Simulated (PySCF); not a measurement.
C3H7NO (SMILES CON1CC1)

The calculation's input:

```
{"job": {"kind": "nmr", "xc": "PBE0", "basis": "pcSseg-1", "solvent": "tetrahydrofuran", "pop": false}, "charge": 0, "multiplicity": 1}
C      1.920472     0.172308     0.249622
O      1.058209    -0.075094    -0.842802
N     -0.234760    -0.095063    -0.457463
C     -1.378023     0.651381    -0.277330
C     -1.276111    -0.880541    -0.015470
H      1.834815    -0.615029     1.018533
H      1.716126     1.153869     0.711366
H      2.939971     0.169482    -0.161147
H     -1.968411     0.982653    -1.150922
H     -1.490391     1.308548     0.605568
H     -1.322433    -1.217447     1.037294
H     -1.799464    -1.555067    -0.717249
```

Launched as:

```sh
OMP_NUM_THREADS=1 python ens_run.py task.json out
```

Geometry: PBE0-D3(BJ)/def2-SVP.

Theory: PBE0/pcSseg-1, SCF density, in a tetrahydrofuran solvent model, non-relativistic in PySCF 2.14.0.

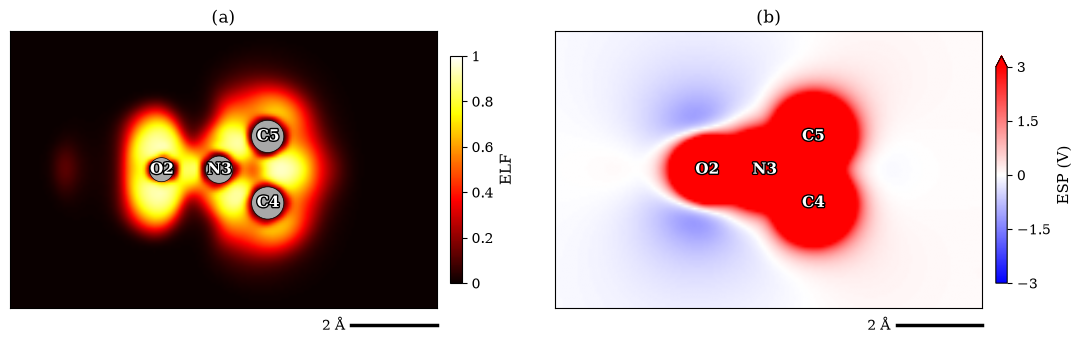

Figure 1. (a) electron localisation function; (b) electrostatic potential on the plane of atoms O2, N3 and C4. Grey discs cover the atomic cores in the ELF map.

Q: Interpret the plot.

A: The section cuts through O, N and C sites.
N–O (1.35 Å): the ELF peaks at about 0.85 between the atoms: a shared electron pair.
C–N (1.38 Å): the ELF peaks at about 0.80 between the atoms; localised, covalent bonding.
C–C (1.56 Å): the ELF peaks at about 0.85 between the atoms, as expected for a covalent bond.
The ELF also peaks beside O2, away from the bonds: lone-pair regions.
In this plane, outside the dense part of the molecule, the potential is most negative (−1.2 V) near O2.

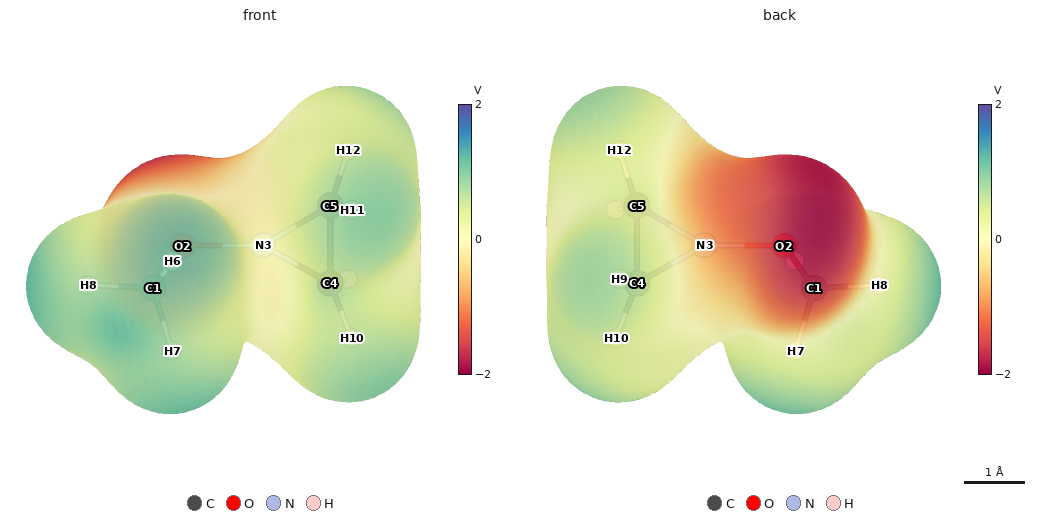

Figure 2. The molecular electrostatic potential painted on the density surface at 0.004 e/bohr³, seen from the front and from behind; red is negative and blue positive.

Q: Where is the surface potential most negative and most positive?

A: The most negative region (about −1.9 V) lies over O2, the most positive (about +1.2 V) over C1, H6, H7 and H8. O2 is a likely acceptor of a hydrogen bond.

Q: What dipole moment does the calculation give?

A: Its dipole moment is 1.87 D.

Time and hardware: the PBE0/pcSseg-1 NMR shielding run behind this (12 atoms in its input) needed 11 s of wall time on one thread of Arm Neoverse V1, with a peak memory of 0.56 GiB. The host was shared, so the time is rough.
